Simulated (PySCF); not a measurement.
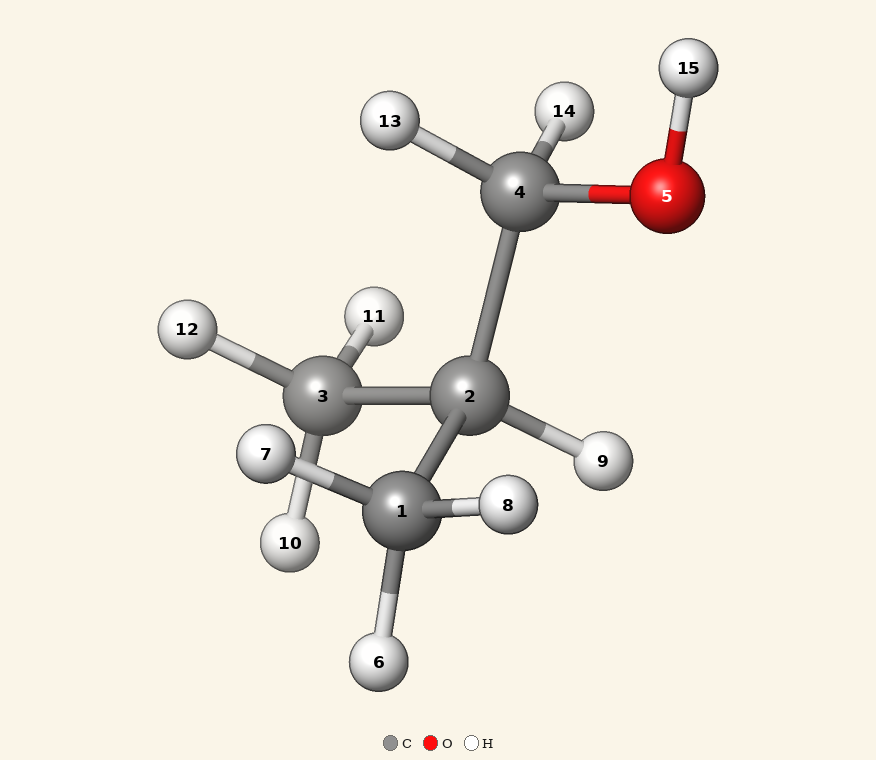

The computed structure is the end point of a PBE0-D3(BJ)/def2-SVP optimisation. No frequency run is at hand to confirm it as a minimum.

Question: Describe the coordination of atom 1.

Answer: C1 has 4 neighbours (C2 at 1.52, H6 at 1.10, H7 at 1.10, H8 at 1.10 Å); the arrangement is tetrahedral.

Question: What is the geometry at C3?

Answer: C3 has 4 neighbours (C2 at 1.52, H10 at 1.10, H11 at 1.10, H12 at 1.10 Å); the arrangement is tetrahedral.

Question: Describe the coordination of atom 2.

Answer: C2 has 4 neighbours (C1 at 1.52, C3 at 1.52, C4 at 1.52, H9 at 1.11 Å); the arrangement is tetrahedral.

Question: Describe the coordination of atom 4.

Answer: C4 has 4 neighbours (C2 at 1.52, O5 at 1.40, H13 at 1.11, H14 at 1.11 Å); the arrangement is tetrahedral.

Question: What is the dihedral angle C3–C2–C4–O5?

Answer: 175° in size, that is anti.

Timing: the PBE0-D3(BJ)/def2-SVP geometry optimisation behind this (15 atoms in its input) took 35 s of wall time on one thread of Arm Neoverse V2, with a peak memory of 0.5 GiB. The host was shared with other jobs.
